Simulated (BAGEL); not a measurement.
**B3LYP/6-31G(d) (density fitting with qzvpp-jkfit, spherical functions) run of CH5BClP (SMILES CB(P)Cl)**

What is the energy change on altering one bond length of CH5BClP at B3LYP/6-31G* (density fitting with qzvpp-jkfit, spherical functions)? 

The calculation is run with BAGEL 1.2.2.

2 further runs of the same task are left out: 2 set aside as unsound or not needed.

## Step 1: The molecule

CH5BClP has 9 atoms, charge 0, and is taken as a singlet. SMILES: `CB(P)Cl`. The shape is that of a GFN2-xTB optimisation. This is one conformer, not always the lowest.

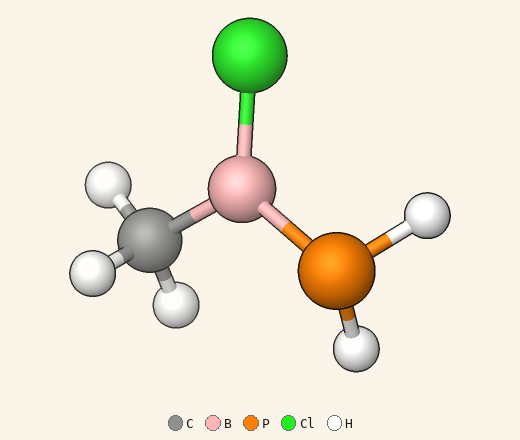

The structure, seen from a chosen angle (carbon grey, boron pink, phosphorus orange, chlorine green, hydrogen white).

## Step 2: A single-point energy at B3LYP/6-31G(d) (density fitting with qzvpp-jkfit, spherical functions)

Input file dft.json:

```json
{ "bagel": [

{
  "title": "molecule",
  "basis": "6-31gs.json",
  "df_basis": "qzvpp-jkfit",
  "angstrom": true,
  "geometry": [
    { "atom": "C", "xyz": [   -0.104010,    1.173610,   -0.518770 ] },
    { "atom": "B", "xyz": [   -0.220220,   -0.393650,   -0.369930 ] },
    { "atom": "P", "xyz": [    0.906160,   -1.373220,    0.810870 ] },
    { "atom": "Cl", "xyz": [   -1.229290,   -1.287310,   -1.425480 ] },
    { "atom": "H", "xyz": [    0.849320,    1.422560,   -0.988050 ] },
    { "atom": "H", "xyz": [   -0.103370,    1.684690,    0.442660 ] },
    { "atom": "H", "xyz": [   -0.887940,    1.609040,   -1.133070 ] },
    { "atom": "H", "xyz": [   -0.025350,   -2.287020,    1.266340 ] },
    { "atom": "H", "xyz": [    0.814710,   -0.548720,    1.915420 ] }
  ]
},
{
  "title": "ks",
  "xc_func": "b3lyp"
},
{
  "title": "print",
  "file": "orbitals.molden",
  "orbitals": true
}

]}
```

The basis set 6-31G* is read from a file made from the Basis Set Exchange's data (not shown).

Launch:

```sh
$ BAGEL_NUM_THREADS=1 BAGEL dft.json > dft.out
```

What it wrote:

```text
* using 1 threads per process

  ===============================================================
  ===============================================================

  *** Geometry ***

  { "atom" : "C", "xyz" : [     -0.196550,      2.217801,     -0.980333 ] },
  { "atom" : "B", "xyz" : [     -0.416155,     -0.743891,     -0.699066 ] },
  { "atom" : "P", "xyz" : [      1.712394,     -2.595010,      1.532322 ] },
  { "atom" : "Cl", "xyz" : [     -2.323021,     -2.432663,     -2.693767 ] },
  { "atom" : "H", "xyz" : [      1.604982,      2.688249,     -1.867144 ] },
  { "atom" : "H", "xyz" : [     -0.195341,      3.183603,      0.836506 ] },
  { "atom" : "H", "xyz" : [     -1.677963,      3.040645,     -2.141192 ] },
  { "atom" : "H", "xyz" : [     -0.047905,     -4.321841,      2.393036 ] },
  { "atom" : "H", "xyz" : [      1.539579,     -1.036931,      3.619619 ] },

  Number of auxiliary basis functions:      496

  Since a DF basis is specified, we compute 2- and 3-index integrals:
    o Being stored without compression. Storage requirement is 0.022 GB

  Number of basis functions:       74
  Number of electrons      :       48

    * METHOD: MOLECULE                             0.25

  *** Kohn-Sham DFT ***

    * Removing 16950 points whose weight is below 1.00e-10
    * Grid points: 117204

  === Nuclear Repulsion ===
   185.1917277719

       - DIIS with orbital gradients will be used.

  === KS iteration (b3lyp / 6-31gs.json) ===
      0       -808.14575474          0.15183749           0.37
      1       -705.50143239          0.21066295           0.36
      2       -791.89439006          0.08349096           0.36
      3       -839.60621766          0.12278947           0.37
      4       -845.26969870          0.10397383           0.37
      5       -846.26056534          0.09799900           0.39
      6       -844.81610952          0.11032061           0.36
      7       -844.99824044          0.11023833           0.38
      8       -795.43838829          0.10827748           0.37
      9       -856.06334662          0.09733352           0.36
[... 21 lines of this table left out ...]
     31       -867.55243193          0.00000022           0.36
     32       -867.55243193          0.00000006           0.36
     33       -867.55243193          0.00000002           0.36
     34       -867.55243193          0.00000001           0.37
    * SCF iteration converged.

    * Permanent dipole moment:
           (    0.088910,    -0.469995,    -0.300013) a.u.

    * METHOD: KS                                  13.25

    * METHOD: PRINT                                0.01

  ===============================================================
```

Run time: 14 s. Hardware: 1 thread of Arm Neoverse V2, shared host; peak memory 0.43 GiB.

## Step 3: The distorted shape at the same level

Input file calc.json:

```json
{ "bagel": [

{
  "title": "molecule",
  "basis": "6-31gs.json",
  "df_basis": "qzvpp-jkfit",
  "angstrom": "true",
  "geometry": [
    { "atom": "C", "xyz": [   -0.104106,    1.096927,   -0.663025 ] },
    { "atom": "B", "xyz": [   -0.220316,   -0.470333,   -0.514185 ] },
    { "atom": "P", "xyz": [    0.906064,   -1.449903,    0.666615 ] },
    { "atom": "Cl", "xyz": [   -1.229386,   -1.363993,   -1.569735 ] },
    { "atom": "H", "xyz": [    0.849224,    1.345877,   -1.132305 ] },
    { "atom": "H", "xyz": [   -0.103370,    1.684690,    0.442660 ] },
    { "atom": "H", "xyz": [   -0.888036,    1.532357,   -1.277325 ] },
    { "atom": "H", "xyz": [   -0.025446,   -2.363703,    1.122085 ] },
    { "atom": "H", "xyz": [    0.814614,   -0.625403,    1.771165 ] }
  ]
},
{
  "title": "ks",
  "xc_func": "b3lyp"
},
{
  "title": "print",
  "file": "orbitals.molden",
  "orbitals": "true"
}

]}
```

The basis set 6-31G* is read from a file made from the Basis Set Exchange's data (not shown).

Launch:

```sh
$ BAGEL_NUM_THREADS=1 BAGEL calc.json > calc.out
```

What it wrote:

```text
* using 1 threads per process

  ===============================================================
  ===============================================================

  *** Geometry ***

  { "atom" : "C", "xyz" : [     -0.196732,      2.072892,     -1.252936 ] },
  { "atom" : "B", "xyz" : [     -0.416337,     -0.888801,     -0.971669 ] },
  { "atom" : "P", "xyz" : [      1.712213,     -2.739920,      1.259720 ] },
  { "atom" : "Cl", "xyz" : [     -2.323203,     -2.577573,     -2.966369 ] },
  { "atom" : "H", "xyz" : [      1.604801,      2.543339,     -2.139746 ] },
  { "atom" : "H", "xyz" : [     -0.195341,      3.183603,      0.836506 ] },
  { "atom" : "H", "xyz" : [     -1.678145,      2.895735,     -2.413794 ] },
  { "atom" : "H", "xyz" : [     -0.048086,     -4.466751,      2.120433 ] },
  { "atom" : "H", "xyz" : [      1.539397,     -1.181840,      3.347017 ] },

  Number of auxiliary basis functions:      496

  Since a DF basis is specified, we compute 2- and 3-index integrals:
    o Being stored without compression. Storage requirement is 0.022 GB

  Number of basis functions:       74
  Number of electrons      :       48

    * METHOD: MOLECULE                             0.25

  *** Kohn-Sham DFT ***

    * Removing 16734 points whose weight is below 1.00e-10
    * Grid points: 117420

  === Nuclear Repulsion ===
   184.5731578703

       - DIIS with orbital gradients will be used.

  === KS iteration (b3lyp / 6-31gs.json) ===
      0       -808.68149904          0.15194435           0.39
      1       -706.86416794          0.21001198           0.37
      2       -792.15877523          0.08311222           0.37
      3       -839.83585266          0.12231436           0.37
      4       -845.68122409          0.10251137           0.37
      5       -846.30977424          0.09790753           0.37
      6       -845.04683137          0.10984220           0.38
      7       -845.22378903          0.10972863           0.37
      8       -795.65307923          0.10779291           0.37
      9       -856.17981832          0.09582390           0.37
[... 27 lines of this table left out ...]
     37       -867.54162200          0.00000017           0.38
     38       -867.54162200          0.00000007           0.37
     39       -867.54162200          0.00000002           0.37
     40       -867.54162200          0.00000001           0.37
    * SCF iteration converged.

    * Permanent dipole moment:
           (    0.092746,    -0.449893,    -0.263859) a.u.

    * METHOD: KS                                  15.79

    * METHOD: PRINT                                0.01

  ===============================================================
```

It took 16 s on 1 thread of Arm Neoverse V2, shared host; peak memory 0.43 GiB.

## Step 4: Outcome

At B3LYP/6-31G* (density fitting with qzvpp-jkfit, spherical functions):

```
                                                         quantity          value
                                        first shape: total energy  -867.55243 Eh
                                       first shape: dipole moment         1.44 D
                                         first shape: HOMO energy       -7.03 eV
                                         first shape: LUMO energy       -1.21 eV
                                       first shape: HOMO–LUMO gap        5.82 eV
                                    distorted shape: total energy  -867.54162 Eh
                                   distorted shape: dipole moment         1.35 D
                                     distorted shape: HOMO energy       -7.03 eV
                                     distorted shape: LUMO energy       -1.26 eV
                                   distorted shape: HOMO–LUMO gap        5.77 eV
energy change with the C1–H6 bond stretched from 1.089 to 1.252 Å       0.294 eV
```

**Reading.** With the C1–H6 bond stretched from 1.089 to 1.252 Å the energy rises by 0.29 eV (6.8 kcal/mol). The first shape isn't relaxed at this level, so the change isn't measured from a minimum.
